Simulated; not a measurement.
# ScBr3 (model cell, started as ReO3 type): phonon inputs changed

Aim: a phonon run on ScBr3 (model cell, started as ReO3 type) at the usual settings, then tests of other inputs against it.

Main program and level: unnamed code; DFT PBE, scalar-relativistic, plane waves, PAW.

The structure was built from a prototype and need not be the compound's stable phase.

### 1. The starting structure

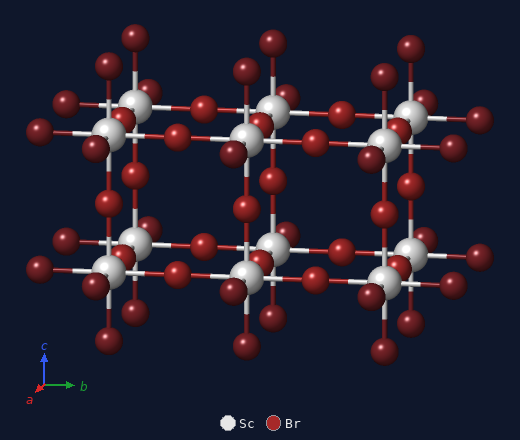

The starting structure, seen slightly off an axis (scandium white, bromine red). 1×2×1 cells are drawn. Some periodic images of atoms are drawn too.

### 2. Modes at Γ

The cell comes from relaxations at this level that are not shown. The zone centre comes first: it holds the modes that light can see, as far as symmetry allows. The response to a homogeneous field gives the Born charges and the dielectric tensor, and its change with displacement the Raman tensors.

Input file input.yaml:

```yaml
crystal:
  lattice:
    - [5.3026677819, 0.0, 0.0]
    - [0.0, 5.3026677819, 0.0]
    - [0.0, 0.0, 5.3026677819]
  atoms:
    - { symbol: Sc, position: [0.0, 0.0, 0.0] }
    - { symbol: Br, position: [0.5, 0.0, 0.0] }
    - { symbol: Br, position: [0.0, 0.5, 0.0] }
    - { symbol: Br, position: [0.0, 0.0, 0.5] }
kpoints:
  mp_grid: { grid: [6, 6, 6] }
hamiltonian:
  xc: pbe
scf:
  occupations: { method: fixed }
output:
  eigenvalues: true
phonons:
  method: dfpt
  dielectric: true
  rigid_motions: translations
  raman: true
```

Command:

```
$ dft run input.yaml --threads 4 --pin off --max-ram 7168MiB --backend cpu --events-out ev --progress --plain --runs-dir out
```

Numbers of over 12 decimals in the logs are rounded to 6 here.

The log of the run:

```text
Engine: dft, aarch64-unknown-linux-gnu
Pseudopotentials: kind: paw
Pseudopotential: Sc, paw, valence charge 11, recommended cutoff 420 eV (normal), Sc.paw
Pseudopotential: Br, paw, valence charge 7, recommended cutoff 420 eV (normal), Br.paw
Functional definition: PBE
  parameter kappa = 0.804
  parameter beta = 0.066725
  exchange = pbe_x(kappa = kappa, mu = beta*pi^2/3)
  correlation = pbe_c(beta = beta)
Crystal: 4 atoms, lattice volume = 149.102 Å³
Basis set: ecut = 420 eV, 2945 PW (Γ), exchange–correlation on 72×72×72 points (8 copies of the dense FFT grid, shifted against one another)
Bands: 20, of which v1, the nominal top of the filled ones, is band 16 counted from 1 (15 counted from 0)
Symmetry: 48 space group operations
k-points: 80 of 216 (irreducible under 2 space group operations, time reversal used)
Non-local potential: Sc, projectors of the file, l = 0: 3, l = 1: 2, l = 2: 3, l = 3: 1
Non-local potential: Br, projectors of the file, l = 0: 2, l = 1: 2, l = 2: 2
PAW form: soft (Blöchl's): semilocal exchange-correlation on the pseudo side does not see the compensation charge
PAW one-centre angular grid: Sc, 590 points (default); XC on 64 Gauss nodes
PAW one-centre angular grid: Br, 110 points (default); XC on 64 Gauss nodes
Initial density: superposition of atomic densities (neutral atoms: chi_scale 0, normalization atom), corrected by the library's trained network
Initial wavefunctions: pseudopotential atomic-orbital guess
Functional: x = pbe(κ = 0.804, μ = 0.219515), c = pbe(β = 0.066725)
SCF iter   1: F=—  HF=-10491.669177 eV  |F-HF|=—  |Δ(HF+E_count)|=         —  Δρ=1.44e-3  dr2=6.17e-3  ethr=1.77e-3  ⟨swp⟩=4.6  Hψ=7276  notcnv=0  defer=110
preconditioner: auto → Resta (q_TF=auto, 2.111 Å⁻¹)  ε∞=5.0  [insulator: Δε(μ)=1.838 eV  Ē_g=7.482 eV  n_scr=26 (ndim 8)  ℏωp=14.9 eV  f_vac=0.214  ε∞_Penn≈5.0  vacuum switching on, ρ_ref=4.1e-3 e/Å³]
SCF iter   2: F=—  HF=-10491.669258 eV  |F-HF|=—  |Δ(HF+E_count)|=   8.04e-5  Δρ=4.38e-4  dr2=2.21e-4  ethr=1.93e-5  ⟨swp⟩=3.0  Hψ=3304  notcnv=0  defer=153
SCF iter   3: F=—  HF=-10491.669229 eV  |F-HF|=—  |Δ(HF+E_count)|=   2.84e-5  Δρ=2.04e-4  dr2=8.40e-5  ethr=6.91e-7  ⟨swp⟩=2.0  Hψ=3037  notcnv=0  defer=151
SCF iter   4: F=—  HF=-10491.669211 eV  |F-HF|=—  |Δ(HF+E_count)|=   1.86e-5  Δρ=7.17e-5  dr2=1.02e-5  ethr=2.63e-7  ⟨swp⟩=2.7  Hψ=2454  notcnv=0  defer=120
SCF iter   5: F=—  HF=-10491.669213 eV  |F-HF|=—  |Δ(HF+E_count)|=   2.25e-6  Δρ=1.15e-5  dr2=5.21e-7  ethr=3.19e-8  ⟨swp⟩=3.0  Hψ=3122  notcnv=0  defer=1
SCF iter   6: F=—  HF=-10491.669212 eV  |F-HF|=—  |Δ(HF+E_count)|=   1.15e-6  Δρ=2.25e-6  dr2=1.47e-8  ethr=1.63e-9  ⟨swp⟩=2.2  Hψ=2141  notcnv=0
SCF iter   7: F=—  HF=-10491.669212 eV  |F-HF|=—  |Δ(HF+E_count)|=   4.62e-9  Δρ=4.74e-7  dr2=6.89e-10  ethr=4.58e-11  ⟨swp⟩=2.0  Hψ=2261  notcnv=0
SCF iter   8: F=-10491.669212 eV  HF=-10491.669212 eV  |F-HF|=1.82e-11  |Δ(HF+E_count)|=  7.28e-12  Δρ=1.01e-7  dr2=1.89e-11  ethr=1.00e-12  ⟨swp⟩=8.9  Hψ=10335  notcnv=0
SCF 1 converged in 8 iterations: F = -10491.669212 eV  dr2 = 1.89e-11
  greatest PAW one-centre occupation: 0.998 electrons in one spin orbital (limit 2), on the Sc atom at site 0 (counted from 0), in its partial waves of l = 0
DFPT response loops at Γ: preconditioner auto → none (the input reference at scf.mixing.eps_inf says where Resta's filter doesn't serve); β = 0.50; Broyden in place of MSR1
── the response to a field inside a basis, on 8×8×8 k-points: an SCF that follows is theirs, and a resumed run solves both again ──
Bands: 17, of which v1, the nominal top of the filled ones, is band 16 counted from 1 (15 counted from 0)
k-points: 20 of 512
Initial density: handed on by an earlier stage of this run
Initial wavefunctions: pseudopotential atomic-orbital guess (no wavefunctions were taken with the density)
Eigensolver: Dense (20 Hₖ)
SCF iter   1: F=—  HF=-10491.664270 eV  |F-HF|=—  |Δ(HF+E_count)|=         —  Δρ=4.64e-5  dr2=9.07e-7  ethr=1.00e-1
preconditioner: auto → Resta (q_TF=auto, 2.111 Å⁻¹)  ε∞=5.3  [insulator: Δε(μ)=2.013 eV  Ē_g=7.190 eV  n_scr=26 (ndim 8)  ℏωp=14.9 eV  f_vac=0.214  ε∞_Penn≈5.3]
SCF iter   2: F=—  HF=-10491.664273 eV  |F-HF|=—  |Δ(HF+E_count)|=   2.86e-6  Δρ=2.53e-5  dr2=2.56e-7  ethr=2.83e-9
SCF iter   3: F=—  HF=-10491.664274 eV  |F-HF|=—  |Δ(HF+E_count)|=   1.25e-6  Δρ=4.46e-6  dr2=3.96e-8  ethr=8.00e-10
SCF iter   4: F=—  HF=-10491.664274 eV  |F-HF|=—  |Δ(HF+E_count)|=   8.07e-9  Δρ=1.23e-6  dr2=4.93e-9  ethr=1.24e-10
SCF iter   5: F=—  HF=-10491.664274 eV  |F-HF|=—  |Δ(HF+E_count)|=   2.33e-9  Δρ=2.88e-7  dr2=3.71e-10  ethr=1.54e-11
SCF iter   6: F=-10491.664274 eV  HF=-10491.664274 eV  |F-HF|=1.84e-10  |Δ(HF+E_count)|=  2.04e-10  Δρ=8.81e-8  dr2=2.99e-11  ethr=1.16e-12
SCF 1 converged in 6 iterations: F = -10491.664274 eV  dr2 = 2.99e-11
DFPT response loops at Γ: mixed as the last ones told, above
DFPT response loops at Γ: mixed as the last ones told, above
SCF converged after 8 iterations
Free energy (F): -10491.669212 eV
Harris-Foulkes:  -10491.669212 eV  (|F-HF|=1.82e-11)
Internal energy: -10491.669212 eV  (E = F + TS)
E sigma→0 (E₀):  -10491.669212 eV
Fermi energy:    1.064712 eV
--- Per-component energies (eV) ---
  E_band       = -347.575987
  E_kinetic    = 660.556030
  E_local      = -2340.940797  (includes V_loc(G=0)·N_el)
  E_nonlocal   = 290.458784
  E_hartree    = 815.755284
  E_xc         = -898.353567
  E_vxc        = -440.363038  (∫ρ·V_xc dr)
  E_paw        = -7693.988014  (= ΣΔE_a)
  E_vpaw       = -148.797631  (= ΣTr[D̂ρ^β])
  E_aug_tail   = 0.000009  (compensation charges beyond the density's cutoff)
  E_ewald      = -1325.156940
  E_smearing   = -0.000000  (= −TS)
  E_closure    = -0.000000  (closes the sum)
  Σ components = -10491.669212   (vs F -10491.669212, Δ=0.00e0)
--- Band table (eV; the first three rows and the last of 80) ---
  k-point 0: bands = [... 12 lower, 0.2857, 0.5027, 0.5027, 0.5027, 2.9688, 2.9688, 2.9688, 3.6700]
  k-point 1: bands = [... 12 lower, 0.1586, 0.2466, 0.4438, 0.4438, 2.9733, 3.2333, 3.2333, 3.6706]
  k-point 2: bands = [... 12 lower, -0.2159, 0.1707, 0.4247, 0.4247, 2.9823, 3.6719, 3.7102, 3.7102]
  k-point 79: bands = [... 12 lower, -1.4233, 1.0647, 1.0647, 1.0647, 4.2879, 4.2879, 4.2879, 6.5159]
--- Phonons (Γ-DFPT): 3 representative perturbations + reference, on 80 of 216 k-points (Σ response iterations 9) ---
  k mesh reduced under 2 symmetry operations, with k and −k counted as one. Each operation leaves every solved perturbation unchanged. A smaller set is not considered because the run solves the response to a homogeneous field
  ASR residual: 9.656e-5 → 0.000e0 eV/Å²; symmetrization residual: 6.583e-6 eV/Å²
  ASR residual per site (eV/Å²): 8.71e-5 9.66e-5 9.66e-5 9.66e-5
  Γ frequencies (cm⁻¹): 0.00 0.00 0.00 44.54 44.54 44.54 45.22 45.22 45.22 148.70 148.70 148.70
  ε∞ (high-frequency dielectric tensor):
        4.340323     0.000000    -0.000000
        0.000000     4.340323     0.000000
       -0.000000     0.000000     4.340323
  ε⁰ (static dielectric tensor: ions relaxed, cell fixed):
       62.175922     0.000000     0.000000
        0.000000    62.175922     0.000000
        0.000000     0.000000    62.175922
  ε⁰ − ε∞ (ionic part):
       57.835599     0.000000     0.000000
        0.000000    57.835599     0.000000
        0.000000     0.000000    57.835599
  softest optical mode at Γ: 44.54 cm⁻¹; the repairs (sum rule, projections) moved no ω² at Γ by more than (1.00 cm⁻¹)²
  Born effective charges Z* (e; rows j = field, columns β = displacement):
    site 0:
         5.18033    0.00000    0.00000
        -0.00000    5.18033    0.00000
         0.00000   -0.00000    5.18033
    site 1:
        -4.19011   -0.00000    0.00000
        -0.00000   -0.49511    0.00000
         0.00000   -0.00000   -0.49511
    site 2:
        -0.49511    0.00000    0.00000
         0.00000   -4.19011    0.00000
        -0.00000   -0.00000   -0.49511
    site 3:
        -0.49511    0.00000   -0.00000
        -0.00000   -0.49511    0.00000
         0.00000    0.00000   -4.19011
  Z* charge neutrality: 3.709e-4 e pre-enforcement
  solved inside a basis spanned on kpoints, on 8×8×8 k-points: ε∞ is read to err by 1.1e-2, Z* by 1.7e-2 e (field_mesh: kpoints solves on kpoints); Z* is corrected for what the basis lacks
  Raman tensors (in the event stream and the table raman_tensors.tsv): an entry may err by 5.0e-3 Å², one of the second-order susceptibility by 5.4e-19 pm/V (basis, points and sum rule); their sum over the sites missed zero by 4.828e-20 Å² ahead of its enforcement
  optical modes at Γ without the LO–TO term, one row a degenerate level:
      ω (cm⁻¹)  modes    IR ((D/Å)²/amu)  static Raman (Å⁴/amu)  depolarisation
         44.54      3             0.0000                 0.0000               —
         45.22      3            21.5279                 0.0000               —
        148.70      3            35.4200                 0.0000               —
  optical modes at Γ + LO–TO along q̂ = [1.0000, 0.0000, 0.0000]:
      ω (cm⁻¹)  modes    IR ((D/Å)²/amu)  static Raman (Å⁴/amu)  depolarisation
         44.54      3             0.0000                 0.0000               —
         45.22      2            14.3519                 0.0000               —
         90.86      1             0.3719                 0.0000               —
        148.70      2            23.6133                 0.0000               —
        280.11      1            18.6107                 0.0000               —
  optical modes at Γ + LO–TO along q̂ = [0.0000, 1.0000, 0.0000]:
      ω (cm⁻¹)  modes    IR ((D/Å)²/amu)  static Raman (Å⁴/amu)  depolarisation
         44.54      3             0.0000                 0.0000               —
         45.22      2            14.3519                 0.0000               —
         90.86      1             0.3719                 0.0000               —
        148.70      2            23.6133                 0.0000               —
        280.11      1            18.6107                 0.0000               —
  optical modes at Γ + LO–TO along q̂ = [0.0000, 0.0000, 1.0000]:
      ω (cm⁻¹)  modes    IR ((D/Å)²/amu)  static Raman (Å⁴/amu)  depolarisation
         44.54      3             0.0000                 0.0000               —
         45.22      2            14.3519                 0.0000               —
         90.86      1             0.3719                 0.0000               —
        148.70      2            23.6133                 0.0000               —
        280.11      1            18.6107                 0.0000               —
```

Run time: 2 min. Hardware: 4 threads of Arm Neoverse V2, shared host; peak memory 1.4 GiB; 7.8 min of CPU time.

In the SCF lines HF is the Harris–Foulkes energy and dr2 the Hartree energy of the density residual, in eV; the loop may stop once dr2 is under the threshold and the program's other checks hold. Hψ counts applications of the Hamiltonian.

Numbers from this step:

```yaml
gap_on_the_k_mesh: 1.904 eV
volume_per_atom: 37.28 Å³
sum_rule_residual_before_enforcement: 9.66e-5 eV/Å²
miss_of_the_charge_sum_rule: 3.71e-4 e
estimated_error_of_the_dielectric_tensor: 0.01142
estimated_error_of_the_born_charges: 0.01702 e
point_group: m-3m
highest_optical_mode_at_the_zone_centre_no_lo_to_term: 148.7 cm⁻¹
lowest_optical_zone_centre_mode: 44.54 cm⁻¹
mean_high_frequency_dielectric_constant: 4.340
largest_born_charge_third_of_the_trace: 5.180 e
mean_static_dielectric_constant: 62.18
top_of_the_zone_centre_spectrum_with_the_field: 280.1 cm⁻¹
```

Without the LO-TO term. Patterns of degenerate modes are one choice out of their space. Modes at Γ, with each element's share of the kinetic energy:

```
mode  frequency (cm⁻¹)  symmetry  Sc %  Br %
   1               0.0  acoustic    16    84
   2               0.0  acoustic    16    84
   3               0.0  acoustic    16    84
   4              44.5       T2u     0   100
   5              44.5       T2u     0   100
   6              44.5       T2u     0   100
   7              45.2       T1u    63    37
   8              45.2       T1u    63    37
   9              45.2       T1u    63    37
  10             148.7       T1u    21    79
  11             148.7       T1u    21    79
  12             148.7       T1u    21    79
```

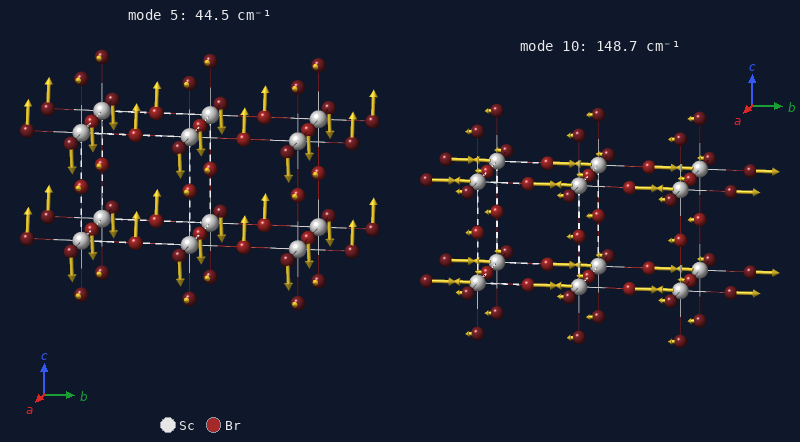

Displacement patterns of modes 5 and 10 at Γ; arrows are exaggerated. 1×2×1 cells are drawn. Some periodic images of atoms are drawn too.

Before it was imposed, the acoustic sum rule was missed by 9.7e-5 eV/Å² and the charge sum rule by 3.7e-4 e. Small misses are needed for a sound result but don't prove that mesh and cutoff are converged. The lowest optical mode is real, 44.5 cm⁻¹.

### 3. Response at finite wavevector

Stability and thermal properties need the whole zone. Linear response on a 2×2×2 q mesh gives force constants as far as a supercell of that size would, and the tensors from the zone-centre run are typed in so that the long-range dipole term is interpolated apart.

input.yaml, the sections that differ from step 2:

```yaml
phonons:
  method: dfpt
  qmesh: [2, 2, 2]
  temperatures: { t_max: 1000, t_step: 50 }
  qpath:
    path:
      - [[0.0, 0.0, 0.0], [0.0, 0.5, 0.0], [0.5, 0.5, 0.0], [0.0, 0.0, 0.0], [0.5, 0.5, 0.5], [0.0, 0.5, 0.0]]
      - [[0.5, 0.5, 0.5], [0.5, 0.5, 0.0]]
    npoints: 10
  non_analytic_term:
    high_frequency_dielectric_tensor: [[4.3403, 0.0, 0.0], [0.0, 4.3403, 0.0], [0.0, 0.0, 4.3403]]
    born_effective_charges:
      - { species: Sc, tensor: [[5.1803, 0.0, 0.0], [0.0, 5.1803, 0.0], [0.0, 0.0, 5.1803]] }
      - { species: Br, tensor: [[-4.1901, 0.0, 0.0], [0.0, -0.4951, 0.0], [0.0, 0.0, -0.4951]] }
      - { species: Br, tensor: [[-0.4951, 0.0, 0.0], [0.0, -4.1901, 0.0], [0.0, 0.0, -0.4951]] }
      - { species: Br, tensor: [[-0.4951, 0.0, 0.0], [0.0, -0.4951, 0.0], [0.0, 0.0, -4.1901]] }
    source: "zone-centre run at this cell"
# crystal, kpoints, hamiltonian, scf, output: as in step 2
```

The log of the run:

```text
[...]
Crystal: 4 atoms, lattice volume = 149.102 Å³
Basis set: ecut = 420 eV, 2945 PW (Γ), exchange–correlation on 72×72×72 points (8 copies of the dense FFT grid, shifted against one another)
Bands: 20, of which v1, the nominal top of the filled ones, is band 16 counted from 1 (15 counted from 0)
Symmetry: 48 space group operations
k-points: 20 of 216
[...]
SCF iter   1: F=—  HF=-10491.669148 eV  |F-HF|=—  |Δ(HF+E_count)|=         —  Δρ=1.44e-3  dr2=6.16e-3  ethr=1.77e-3  ⟨swp⟩=4.7  Hψ=1821  notcnv=0  defer=24
[...]
SCF iter   9: F=-10491.669212 eV  HF=-10491.669212 eV  |F-HF|=7.28e-12  |Δ(HF+E_count)|=  1.46e-11  Δρ=2.26e-8  dr2=1.01e-12  ethr=1.00e-12  ⟨swp⟩=8.0  Hψ=2283  notcnv=0
SCF 1 converged in 9 iterations: F = -10491.669212 eV  dr2 = 1.01e-12
[...]
NSCF: frozen V_eff on 20 k-points
[...]
DFPT response loops at q = (0, 0, 0) (fractional): preconditioner auto → none (the input reference at scf.mixing.eps_inf says where Resta's filter doesn't serve); β = 0.50; Broyden in place of MSR1
[...]
SCF converged after 9 iterations
Free energy (F): -10491.669212 eV
[...]
Internal energy: -10491.669212 eV  (E = F + TS)
E sigma→0 (E₀):  -10491.669212 eV
Fermi energy:    1.064710 eV
[...]
--- Band table (eV; the first three rows and the last of 20) ---
  k-point 0: bands = [... 12 lower, 0.2857, 0.5027, 0.5027, 0.5027, 2.9688, 2.9688, 2.9688, 3.6700]
  k-point 1: bands = [... 12 lower, 0.1586, 0.2466, 0.4438, 0.4438, 2.9733, 3.2333, 3.2333, 3.6706]
  k-point 2: bands = [... 12 lower, -0.2159, 0.1707, 0.4247, 0.4247, 2.9823, 3.6719, 3.7102, 3.7102]
  k-point 19: bands = [... 12 lower, -1.4233, 1.0647, 1.0647, 1.0647, 4.2879, 4.2879, 4.2879, 6.5159]
--- Phonons (Γ-DFPT): 3 representative perturbations + reference (Σ response iterations 9) ---
  ASR residual: 5.752e-5 → 0.000e0 eV/Å²; symmetrization residual: 6.879e-6 eV/Å²
  ASR residual per site (eV/Å²): 5.75e-5 4.06e-5 4.06e-5 4.06e-5
[...]
--- Phonons (arbitrary-q DFPT): 4 irreducible q on the 2×2×2 mesh ---
  q = [0.0000, 0.0000, 0.0000] (star 1, of the zone-centre solve; hermiticity 3.12e-6, symmetrization 5.19e-13): -0.00 -0.00 0.00 44.54 44.54 44.54 45.22 45.22 45.22 148.70 148.70 148.70
  q = [0.0000, 0.0000, -0.5000] (star 3, 7 solved perturbations in 400 linear systems a pass and spin channel, the states on 64 of 216 k-point pairs; hermiticity 1.13e-6, symmetrization 1.04e-7): 31.33 31.33 47.26 54.42 54.42 55.45 55.45 58.94 145.99 145.99 187.54 236.64
[...]
sum rule: each row above includes the acoustic sum rule's correction from the zone centre's row sums; it moved no ω² by more than (0.59 cm⁻¹)²
  mesh force constants: q→R imaginary residual 2.16e-40; ASR residual 5.752e-5 → 0.000e0 eV/Å²; symmetrization residual 8.882e-15 eV/Å²
  interpolated dispersion: 63 rows × 12 modes
  density of states and harmonic sums: on the 12×12×12 q-mesh, interpolated from the force constants of a 2×2×2 supercell (with the dipole–dipole term of supplied tensors)
  largest difference from the sums on the solved wave vectors: F 1.49e-1 eV, S 2.01e-4 and C_V 5.12e-5 eV/K
  zero-point energy: 0.076147 eV/cell   skipped modes (ω ≤ 0): 58, of them read as no rigid motion or as one in doubt: 55 (5.278e-1 modes/cell left out, lowest -33.23 cm⁻¹)   left out of the sums: 4.41e-2 of the cell's modes: C_V's classical limit lies that fraction below 3 k_B per atom; for a crystal, a wire or a layer, F and S can be off by more, and a phonons.interpolated_qmesh denser along its periods is the remedy for the sampling
```

The job ended after 69 s (4 threads; peak memory 0.82 GiB).

This step gave:

```yaml
sum_rule_residual_before_enforcement: 5.75e-5 eV/Å²
lowest_frequency_on_the_path: -33.23 cm⁻¹
highest_frequency_on_the_path_or_at_a_solved_wavevector: 280.1 cm⁻¹
lowest_mode_on_the_q_mesh_acoustic_modes_at_gamma_apart: -33.23 cm⁻¹
```

Frequencies (cm⁻¹) solved at each irreducible wavevector; negative means imaginary. Frequencies by wavevector, by row:

```
q in reciprocal lattice units  star  mode 1  mode 2  mode 3  mode 4  mode 10  mode 11  mode 12
                        0 0 0     1       0       0       0    44.5    148.7    148.7    148.7
                     0 0 -0.5     3    31.3    31.3    47.3    54.4      146    187.5    236.6
                  0 -0.5 -0.5     3   -33.2    53.5    53.5    55.3    200.5    239.7    239.7
               -0.5 -0.5 -0.5     1   -33.2   -33.2   -33.2    81.8    244.8    244.8    244.8
```

Symmetry leaves 4 wavevectors to solve. The lowest mode among them, the acoustic zeros apart, lies at q = (0, -0.5, -0.5) and is imaginary, 33.2i cm⁻¹, so the energy falls along it.

(Part 1 of 3 ends here.)

[Logs are printed without paths, hosts, clocks, repeated set-up lines and the standing remarks that a program may print on its own settings, such as how far it seeks lower states.]

[Hosts, paths, dates, database ids (printed as entryN), source tags and the programs' standing remarks are cut or masked in the printed files.]
